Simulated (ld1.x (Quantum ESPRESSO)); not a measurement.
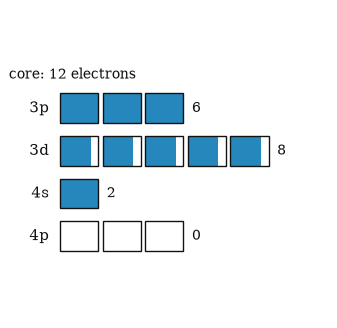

Figure 1. The valence shells of the reference configuration: a box for each of the 2l + 1 orbitals, shaded by the share of the shell that is filled, with the electron count at the right.

# Run report: Ni, pseudopotential generation (part 1 of 2)

- system: nickel (Ni, Z = 28), core [Ne] 3s2, reference valence 3p6 3d8 4s2 4p0, valence charge 16.
- method: RRKJ potential, revPBE, fully relativistic, made with ld1.x (Quantum ESPRESSO) 7.5

### The input
```
 &input
   title='Ni', zed=28., rel=2, dft='REVPBE', iswitch=3,
   config='[Ar] 3d8 4s2 4p0', rel_dist='average',
   nld=5, rlderiv=2.45, eminld=-7.0, emaxld=5.0, deld=0.02
 /
 &inputp
   pseudotype=2, tm=.false., rho0=0.02, lloc=1,
   nlcc=.false.,
   file_pseudopw='Ni.UPF', file_wfcaegen='ae.wfc', file_wfcncgen='nc.wfc', file_beta='beta', file_chi='chi'
 /
3
4S  1  0   2.00   0.00  2.25  2.25  0.0
3D  3  2   8.00   0.00  1.50  1.50  0.0
3P  2  1   6.00   0.00  0.80  0.80  0.0
 &test
   configts(1)='3p6 3d8 4s2 4p0'
 /
```

### Input of the test run
```
 &input
   title='Ni', zed=28., rel=2, dft='REVPBE', iswitch=2,
   config='[Ar] 3d8 4s2 4p0', rel_dist='average'
 /
 &test
   file_pseudo='Ni.UPF', nconf=8,
   configts(1)='3p6 3d8 4s2 4p0',
   configts(2)='3p6 3d8 4s1 4p0',
   configts(3)='3p6 3d8 4s0 4p0',
   configts(4)='3p6 3d7 4s0 4p0',
   configts(5)='3p6 3d8 4s1 4p1',
   configts(6)='3p6 3d8.5 4s1.5 4p0',
   configts(7)='3p6 3d8 4s0 4p1',
   configts(8)='3p5 3d8 4s2 4p0'
 /
```

Hardware: 1 CPU thread, shared host.

Launched with:
```bash
ld1.x < Ni.in > Ni.out
```

### The program's output
```
     Program LD1 v.7.5
     --------------------------- All-electron run ----------------------------

     Ni
     dirac relativistic calculation

     atomic number is 28.00
     dft =REVPBE   lsd =0 sic =0 latt =0  beta=0.20 tr2=1.0E-14
     Exchange-correlation= REVPBE
                           (   1   4   4   4   0   0   0)
     mesh =1195 r(mesh) =  98.77016 a.u. xmin = -7.00 dx = 0.01250
     1 Ry =  13.60569312 eV, c = 137.03599908

     n l j   nl                  e(Ry)          e(Ha)          e(eV)
     Spin orbit split results
     1 0 0.5 1S 1( 2.00)      -603.4887      -301.7444     -8210.8825
     2 0 0.5 2S 1( 2.00)       -72.1476       -36.0738      -981.6188
     2 1 0.5 2P 1( 2.00)       -62.9157       -31.4579      -856.0123
     2 1 1.5 2P 1( 4.00)       -61.6309       -30.8155      -838.5316
     3 0 0.5 3S 1( 2.00)        -8.1640        -4.0820      -111.0764
     3 1 0.5 3P 1( 2.00)        -5.3537        -2.6768       -72.8407
     3 1 1.5 3P 1( 4.00)        -5.1916        -2.5958       -70.6358
     3 2 1.5 3D 1( 3.20)        -0.6584        -0.3292        -8.9577
     3 2 2.5 3D 1( 4.80)        -0.6408        -0.3204        -8.7185
     4 0 0.5 4S 1( 2.00)        -0.4094        -0.2047        -5.5700
     4 1 0.5 4P 1( 0.00)        -0.0904        -0.0452        -1.2302
     4 1 1.5 4P 1( 0.00)        -0.0868        -0.0434        -1.1812
     Averaged results
     1 0     1S 1( 2.00)      -603.4887      -301.7444     -8210.8825
     2 0     2S 1( 2.00)       -72.1476       -36.0738      -981.6188
     2 1     2P 1( 6.00)       -62.0592       -31.0296      -844.3585
     3 0     3S 1( 2.00)        -8.1640        -4.0820      -111.0764
     3 1     3P 1( 6.00)        -5.2457        -2.6228       -71.3707
     3 2     3D 1( 8.00)        -0.6478        -0.3239        -8.8142
     4 0     4S 1( 2.00)        -0.4094        -0.2047        -5.5700
     4 1     4P 1( 0.00)        -0.0880        -0.0440        -1.1975

     final scf error:  5.5E-15 reached in  29 iterations

     Etot =   -3041.453959 Ry,   -1520.726980 Ha,  -41381.089219 eV

     Ekin =    3090.652315 Ry,    1545.326157 Ha,   42050.466943 eV
     Encl =   -7306.822818 Ry,   -3653.411409 Ha,  -99414.388966 eV
     Eh   =    1301.572331 Ry,     650.786165 Ha,   17708.793708 eV
     Exc  =    -126.855787 Ry,     -63.427893 Ha,   -1725.960904 eV

     normalization and overlap integrals

     s(1S/1S) =  1.000000  <r> =   0.0541  <r2> =    0.0039  r(max) =   0.0353
     s(2S/2S) =  1.000000  <r> =   0.2447  <r2> =    0.0707  r(max) =   0.2055
     s(2P/2P) =  1.000000  <r> =   0.2131  <r2> =    0.0558  r(max) =   0.1641
     s(2P/2P) =  1.000000  <r> =   0.2163  <r2> =    0.0574  r(max) =   0.1662
     s(3S/3S) =  1.000000  <r> =   0.7398  <r2> =    0.6324  r(max) =   0.6410
     s(3P/3P) =  1.000000  <r> =   0.7716  <r2> =    0.7034  r(max) =   0.6410
     s(3P/3P) =  1.000000  <r> =   0.7817  <r2> =    0.7219  r(max) =   0.6491
     s(3D/3D) =  1.000000  <r> =   1.0058  <r2> =    1.3730  r(max) =   0.6252
     s(3D/3D) =  1.000000  <r> =   1.0136  <r2> =    1.3966  r(max) =   0.6331
     s(4S/4S) =  1.000000  <r> =   2.8144  <r2> =    9.2914  r(max) =   2.2374
     s(4P/4P) =  1.000000  <r> =   4.4526  <r2> =   24.3514  r(max) =   3.1750
     s(4P/4P) =  1.000000  <r> =   4.5290  <r2> =   25.1870  r(max) =   3.2149

     ------------------------ End of All-electron run ------------------------

     --------------------- Generating NC pseudopotential ---------------------

      Generating local pot.: lloc=1, j= 0.50, matching radius rcloc =   0.8000

      Generating local pot.: lloc=1, j= 1.50, matching radius rcloc =   0.8000

     Fully relativistic calculation: |psi|^2

     Wfc 4S LC norm =  0.99996630 SC norm =  0.00003106 missing  0.00000264

     Wfc 3D LC norm =  0.99976013 SC norm =  0.00023985 missing  0.00000002

     Wfc 3D LC norm =  0.99976253 SC norm =  0.00023680 missing  0.00000068

      Wfc   4S  rcut= 2.266  Estimated cut-off energy=        8.68 Ry
      Using 4 Bessel functions for this wfc, rho(0) = 0.020
      This function has    0 nodes for 0 < r <    2.266

      Wfc   3D  rcut= 1.519  Estimated cut-off energy=      102.00 Ry
      This function has    0 nodes for 0 < r <    1.519

      Wfc   3D  rcut= 1.519  Estimated cut-off energy=      101.98 Ry
      This function has    0 nodes for 0 < r <    1.519

     ------------------- End of pseudopotential generation -------------------

     --------------------------- All-electron run ----------------------------

     Ni
     dirac relativistic calculation

     atomic number is 28.00
     dft =REVPBE   lsd =0 sic =0 latt =0  beta=0.20 tr2=1.0E-14
     Exchange-correlation= REVPBE
                           (   1   4   4   4   0   0   0)
     mesh =1195 r(mesh) =  98.77016 a.u. xmin = -7.00 dx = 0.01250
     1 Ry =  13.60569312 eV, c = 137.03599908

     n l j   nl                  e(Ry)          e(Ha)          e(eV)
     Spin orbit split results
     1 0 0.5 1S 1( 2.00)      -603.4887      -301.7444     -8210.8825
     2 0 0.5 2S 1( 2.00)       -72.1476       -36.0738      -981.6188
     2 1 0.5 2P 1( 2.00)       -62.9157       -31.4579      -856.0123
     2 1 1.5 2P 1( 4.00)       -61.6309       -30.8155      -838.5316
     3 0 0.5 3S 1( 2.00)        -8.1640        -4.0820      -111.0764
     3 1 0.5 3P 1( 2.00)        -5.3537        -2.6768       -72.8407
     3 1 1.5 3P 1( 4.00)        -5.1916        -2.5958       -70.6358
     3 2 1.5 3D 1( 3.20)        -0.6584        -0.3292        -8.9577
     3 2 2.5 3D 1( 4.80)        -0.6408        -0.3204        -8.7185
     4 0 0.5 4S 1( 2.00)        -0.4094        -0.2047        -5.5700
     4 1 0.5 4P 1( 0.00)        -0.0904        -0.0452        -1.2302
     4 1 1.5 4P 1( 0.00)        -0.0868        -0.0434        -1.1812
     Averaged results
     1 0     1S 1( 2.00)      -603.4887      -301.7444     -8210.8825
     2 0     2S 1( 2.00)       -72.1476       -36.0738      -981.6188
     2 1     2P 1( 6.00)       -62.0592       -31.0296      -844.3585
     3 0     3S 1( 2.00)        -8.1640        -4.0820      -111.0764
     3 1     3P 1( 6.00)        -5.2457        -2.6228       -71.3707
     3 2     3D 1( 8.00)        -0.6478        -0.3239        -8.8142
     4 0     4S 1( 2.00)        -0.4094        -0.2047        -5.5700
     4 1     4P 1( 0.00)        -0.0880        -0.0440        -1.1975

     final scf error:  5.5E-15 reached in  29 iterations

     Etot =   -3041.453959 Ry,   -1520.726980 Ha,  -41381.089219 eV

     Ekin =    3090.652315 Ry,    1545.326157 Ha,   42050.466943 eV
     Encl =   -7306.822818 Ry,   -3653.411409 Ha,  -99414.388966 eV
     Eh   =    1301.572331 Ry,     650.786165 Ha,   17708.793708 eV
     Exc  =    -126.855787 Ry,     -63.427893 Ha,   -1725.960904 eV

     normalization and overlap integrals

     s(1S/1S) =  1.000000  <r> =   0.0541  <r2> =    0.0039  r(max) =   0.0353
     s(2S/2S) =  1.000000  <r> =   0.2447  <r2> =    0.0707  r(max) =   0.2055
     s(2P/2P) =  1.000000  <r> =   0.2131  <r2> =    0.0558  r(max) =   0.1641
     s(2P/2P) =  1.000000  <r> =   0.2163  <r2> =    0.0574  r(max) =   0.1662
     s(3S/3S) =  1.000000  <r> =   0.7398  <r2> =    0.6324  r(max) =   0.6410
     s(3P/3P) =  1.000000  <r> =   0.7716  <r2> =    0.7034  r(max) =   0.6410
     s(3P/3P) =  1.000000  <r> =   0.7817  <r2> =    0.7219  r(max) =   0.6491
     s(3D/3D) =  1.000000  <r> =   1.0058  <r2> =    1.3730  r(max) =   0.6252
     s(3D/3D) =  1.000000  <r> =   1.0136  <r2> =    1.3966  r(max) =   0.6331
     s(4S/4S) =  1.000000  <r> =   2.8144  <r2> =    9.2914  r(max) =   2.2374
     s(4P/4P) =  1.000000  <r> =   4.4526  <r2> =   24.3514  r(max) =   3.1750
     s(4P/4P) =  1.000000  <r> =   4.5290  <r2> =   25.1870  r(max) =   3.2149

     ------------------------ End of All-electron run ------------------------

     Computing logarithmic derivative in   2.45730
     Message from routine run_pseudo:
     Warning: convergence not achieved
     Computing logarithmic derivative in   2.45730
     Computing the partial wave expansion
     R is outside the sphere for l=    0 j= 0.50
       no projector for channel:   1
       no projector for channel:   1
     R is outside the sphere for l=    2 j= 1.50
     R is outside the sphere for l=    2 j= 2.50

     ---------------------- Testing the pseudopotential ----------------------

     Ni
     dirac relativistic calculation

     atomic number is 28.00   valence charge is 16.00
     dft =REVPBE   lsd =0 sic =0 latt =0  beta=0.20 tr2=1.0E-14
     mesh =1195 r(mesh) =  98.77016 xmin = -7.00 dx = 0.01250

     n l  j  nl             e AE (Ry)       e PS (Ry)    De AE-PS (Ry)
     2 1 0.5 3P   1( 2.00)       -5.35369       -5.24510       -0.10859  !
     2 1 1.5 3P   1( 4.00)       -5.19163       -5.24510        0.05347  !
     3 2 1.5 3D   1( 3.20)       -0.65838       -0.65838       -0.00000
     3 2 2.5 3D   1( 4.80)       -0.64080       -0.64080        0.00000
     1 0 0.5 4S   1( 2.00)       -0.40939       -0.40939        0.00000
     3 1 0.5 4P   1( 0.00)       -0.09042       -0.08836       -0.00206
     3 1 1.5 4P   1( 0.00)       -0.08682       -0.08836        0.00154

     eps = 1.3E-13  iter =201

     Etot =   -3041.453959 Ry,   -1520.726980 Ha,  -41381.089219 eV
     Etotps =  -244.059787 Ry,    -122.029893 Ha,   -3320.602562 eV

     Ekin =     150.736157 Ry,      75.368079 Ha,    2050.869898 eV
     Encl =    -562.972430 Ry,    -281.486215 Ha,   -7659.630113 eV
     Ehrt =     214.463681 Ry,     107.231841 Ha,    2917.927032 eV
     Ecxc =     -26.499958 Ry,     -13.249979 Ha,    -360.550291 eV
     Epseu=     -19.787238 Ry,      -9.893619 Ha,    -269.219088 eV

     ---------------------- End of pseudopotential test ----------------------
```

### Output of the test run (extracts)
```
     ---------------------- Testing the pseudopotential ----------------------

     Ni
     dirac relativistic calculation

     atomic number is 28.00   valence charge is 16.00
     dft =REVPBE   lsd =0 sic =0 latt =0  beta=0.20 tr2=1.0E-14
     mesh =1195 r(mesh) =  98.77016 xmin = -7.00 dx = 0.01250

     n l  j  nl             e AE (Ry)       e PS (Ry)    De AE-PS (Ry)
     2 1 0.5 3P   1( 2.00)       -5.35369       -5.24510       -0.10859  !
     2 1 1.5 3P   1( 4.00)       -5.19163       -5.24510        0.05347  !
     3 2 1.5 3D   1( 3.20)       -0.65838       -0.65838       -0.00000
     3 2 2.5 3D   1( 4.80)       -0.64080       -0.64080        0.00000
     1 0 0.5 4S   1( 2.00)       -0.40939       -0.40939        0.00000
     3 1 0.5 4P   1( 0.00)       -0.09042       -0.08836       -0.00206
     3 1 1.5 4P   1( 0.00)       -0.08682       -0.08836        0.00154

     eps = 9.5E-15  iter = 71

     Etot =   -3041.453959 Ry,   -1520.726980 Ha,  -41381.089219 eV
     Etotps =  -244.059787 Ry,    -122.029893 Ha,   -3320.602562 eV

     Ekin =     150.736157 Ry,      75.368079 Ha,    2050.869898 eV
     Encl =    -562.972430 Ry,    -281.486215 Ha,   -7659.630113 eV
     Ehrt =     214.463681 Ry,     107.231841 Ha,    2917.927032 eV
     Ecxc =     -26.499958 Ry,     -13.249979 Ha,    -360.550291 eV
     Epseu=     -19.787238 Ry,      -9.893619 Ha,    -269.219088 eV

     ---------------------- End of pseudopotential test ----------------------

     ---------------------- Testing the pseudopotential ----------------------

     Ni
     dirac relativistic calculation

     atomic number is 28.00   valence charge is 16.00
     dft =REVPBE   lsd =0 sic =0 latt =0  beta=0.20 tr2=1.0E-14
     mesh =1195 r(mesh) =  98.77016 xmin = -7.00 dx = 0.01250

     n l  j  nl             e AE (Ry)       e PS (Ry)    De AE-PS (Ry)
     2 1 0.5 3P   1( 2.00)       -6.02162       -5.90995       -0.11167  !
     2 1 1.5 3P   1( 4.00)       -5.85987       -5.90995        0.05007  !
     3 2 1.5 3D   1( 3.20)       -1.32135       -1.32173        0.00038
     3 2 2.5 3D   1( 4.80)       -1.30360       -1.30395        0.00035
     1 0 0.5 4S   1( 1.00)       -0.95859       -0.95841       -0.00018
     3 1 0.5 4P   1( 0.00)       -0.55527       -0.55079       -0.00447
     3 1 1.5 4P   1( 0.00)       -0.54805       -0.55079        0.00274

     eps = 3.1E-12  iter =201

     Etot =   -3040.776300 Ry,   -1520.388150 Ha,  -41371.869193 eV
     Etotps =  -243.382206 Ry,    -121.691103 Ha,   -3311.383610 eV
     dEtot_ae =       0.677659 Ry
     dEtot_ps =       0.677580 Ry,   Delta E=       0.000079 Ry

     Ekin =     151.511307 Ry,      75.755654 Ha,    2061.416350 eV
     Encl =    -552.532133 Ry,    -276.266066 Ha,   -7517.582636 eV
     Ehrt =     204.232635 Ry,     102.116317 Ha,    2778.726554 eV
     Ecxc =     -26.140837 Ry,     -13.070419 Ha,    -355.664212 eV
     Epseu=     -20.453178 Ry,     -10.226589 Ha,    -278.279665 eV

     ---------------------- End of pseudopotential test ----------------------

     ---------------------- Testing the pseudopotential ----------------------

     Ni
     dirac relativistic calculation

     atomic number is 28.00   valence charge is 16.00
     dft =REVPBE   lsd =0 sic =0 latt =0  beta=0.20 tr2=1.0E-14
     mesh =1195 r(mesh) =  98.77016 xmin = -7.00 dx = 0.01250

     n l  j  nl             e AE (Ry)       e PS (Ry)    De AE-PS (Ry)
     2 1 0.5 3P   1( 2.00)       -6.79737       -6.68137       -0.11600  !
     2 1 1.5 3P   1( 4.00)       -6.63589       -6.68137        0.04548  !
     3 2 1.5 3D   1( 3.20)       -2.08652       -2.08767        0.00115
     3 2 2.5 3D   1( 4.80)       -2.06850       -2.06959        0.00109
     1 0 0.5 4S   1( 0.00)       -1.57982       -1.57923       -0.00060
     3 1 0.5 4P   1( 0.00)       -1.10764       -1.10001       -0.00763  !
     3 1 1.5 4P   1( 0.00)       -1.09693       -1.10001        0.00308

     eps = 8.6E-15  iter = 16

     Etot =   -3039.513525 Ry,   -1519.756762 Ha,  -41354.688263 eV
     Etotps =  -242.119817 Ry,    -121.059908 Ha,   -3294.207925 eV
     dEtot_ae =       1.940434 Ry
     dEtot_ps =       1.939970 Ry,   Delta E=       0.000464 Ry

     Ekin =     152.567095 Ry,      76.283547 Ha,    2075.781071 eV
     Encl =    -540.442059 Ry,    -270.221030 Ha,   -7353.088812 eV
     Ehrt =     193.061117 Ry,      96.530559 Ha,    2626.730318 eV
     Ecxc =     -25.773058 Ry,     -12.886529 Ha,    -350.660316 eV
     Epseu=     -21.532912 Ry,     -10.766456 Ha,    -292.970186 eV

     ---------------------- End of pseudopotential test ----------------------

     ---------------------- Testing the pseudopotential ----------------------

     Ni
     dirac relativistic calculation

     atomic number is 28.00   valence charge is 16.00
     dft =REVPBE   lsd =0 sic =0 latt =0  beta=0.20 tr2=1.0E-14
     mesh =1195 r(mesh) =  98.77016 xmin = -7.00 dx = 0.01250

     n l  j  nl             e AE (Ry)       e PS (Ry)    De AE-PS (Ry)
     2 1 0.5 3P   1( 2.00)       -8.24219       -8.13504       -0.10715  !
     2 1 1.5 3P   1( 4.00)       -8.07708       -8.13504        0.05796  !
     3 2 1.5 3D   1( 2.80)       -3.46259       -3.45526       -0.00733  !
     3 2 2.5 3D   1( 4.20)       -3.44267       -3.43548       -0.00719  !
     1 0 0.5 4S   1( 0.00)       -2.45053       -2.45064        0.00011
     3 1 0.5 4P   1( 0.00)       -1.87919       -1.87080       -0.00839  !
     3 1 1.5 4P   1( 0.00)       -1.86294       -1.87080        0.00786  !

     eps = 3.1E-15  iter = 14

     Etot =   -3036.768418 Ry,   -1518.384209 Ha,  -41317.339187 eV
     Etotps =  -239.376185 Ry,    -119.688092 Ha,   -3256.878913 eV
     dEtot_ae =       4.685541 Ry
     dEtot_ps =       4.683602 Ry,   Delta E=       0.001939 Ry

     Ekin =     147.708090 Ry,      73.854045 Ha,    2009.670946 eV
     Encl =    -515.803168 Ry,    -257.901584 Ha,   -7017.859621 eV
     Ehrt =     173.690819 Ry,      86.845409 Ha,    2363.183980 eV
     Ecxc =     -24.426858 Ry,     -12.213429 Ha,    -332.344334 eV
     Epseu=     -20.545068 Ry,     -10.272534 Ha,    -279.529884 eV

     ---------------------- End of pseudopotential test ----------------------

     ---------------------- Testing the pseudopotential ----------------------

     Ni
     dirac relativistic calculation

     atomic number is 28.00   valence charge is 16.00
     dft =REVPBE   lsd =0 sic =0 latt =0  beta=0.20 tr2=1.0E-14
     mesh =1195 r(mesh) =  98.77016 xmin = -7.00 dx = 0.01250

     n l  j  nl             e AE (Ry)       e PS (Ry)    De AE-PS (Ry)
     2 1 0.5 3P   1( 2.00)       -5.50071       -5.38785       -0.11286  !
     2 1 1.5 3P   1( 4.00)       -5.33882       -5.38785        0.04903  !
     3 2 1.5 3D   1( 3.20)       -0.80150       -0.80076       -0.00074
     3 2 2.5 3D   1( 4.80)       -0.78381       -0.78307       -0.00074
     1 0 0.5 4S   1( 1.00)       -0.50010       -0.49994       -0.00016
     3 1 0.5 4P   1( 0.33)       -0.15483       -0.15186       -0.00297
     3 1 1.5 4P   1( 0.67)       -0.15022       -0.15186        0.00165

     eps = 6.0E-12  iter =201

     Etot =   -3041.118211 Ry,   -1520.559105 Ha,  -41376.521124 eV
     Etotps =  -243.724370 Ry,    -121.862185 Ha,   -3316.038989 eV
     dEtot_ae =       0.335749 Ry
     dEtot_ps =       0.335416 Ry,   Delta E=       0.000332 Ry

     Ekin =     151.729062 Ry,      75.864531 Ha,    2064.379053 eV
     Encl =    -560.866435 Ry,    -280.433218 Ha,   -7630.976598 eV
     Ehrt =     212.262143 Ry,     106.131071 Ha,    2887.973573 eV
     Ecxc =     -26.401159 Ry,     -13.200579 Ha,    -359.206065 eV
     Epseu=     -20.447981 Ry,     -10.223990 Ha,    -278.208952 eV

     ---------------------- End of pseudopotential test ----------------------

     ---------------------- Testing the pseudopotential ----------------------

     Ni
     dirac relativistic calculation

     atomic number is 28.00   valence charge is 16.00
     dft =REVPBE   lsd =0 sic =0 latt =0  beta=0.20 tr2=1.0E-14
     mesh =1195 r(mesh) =  98.77016 xmin = -7.00 dx = 0.01250

     n l  j  nl             e AE (Ry)       e PS (Ry)    De AE-PS (Ry)
     2 1 0.5 3P   1( 2.00)       -5.15777       -5.04257       -0.11520  !
     2 1 1.5 3P   1( 4.00)       -4.99686       -5.04257        0.04571  !
     3 2 1.5 3D   1( 3.40)       -0.48907       -0.48879       -0.00029
     3 2 2.5 3D   1( 5.10)       -0.47229       -0.47196       -0.00033
     1 0 0.5 4S   1( 1.50)       -0.36406       -0.36386       -0.00020
     3 1 0.5 4P   1( 0.00)       -0.07162       -0.06975       -0.00187
     3 1 1.5 4P   1( 0.00)       -0.06878       -0.06975        0.00097

     eps = 2.4E-13  iter =201

     Etot =   -3041.541442 Ry,   -1520.770721 Ha,  -41382.279484 eV
     Etotps =  -244.147280 Ry,    -122.073640 Ha,   -3321.792972 eV
     dEtot_ae =      -0.087483 Ry
     dEtot_ps =      -0.087494 Ry,   Delta E=       0.000011 Ry

     Ekin =     152.621107 Ry,      76.310553 Ha,    2076.515939 eV
     Encl =    -566.690228 Ry,    -283.345114 Ha,   -7710.213340 eV
     Ehrt =     217.240344 Ry,     108.620172 Ha,    2955.705451 eV
     Ecxc =     -26.786777 Ry,     -13.393388 Ha,    -364.452665 eV
     Epseu=     -20.531726 Ry,     -10.265863 Ha,    -279.348357 eV

     ---------------------- End of pseudopotential test ----------------------
```

(Continued in part 2.) Outcome of the run: generated, with a ghost state; no spin-orbit splitting in 3p; the pseudo-atom misses its reference levels by up to 1.48 eV (3p).

The run behind this took 3.4 s on one thread (processor not recorded).
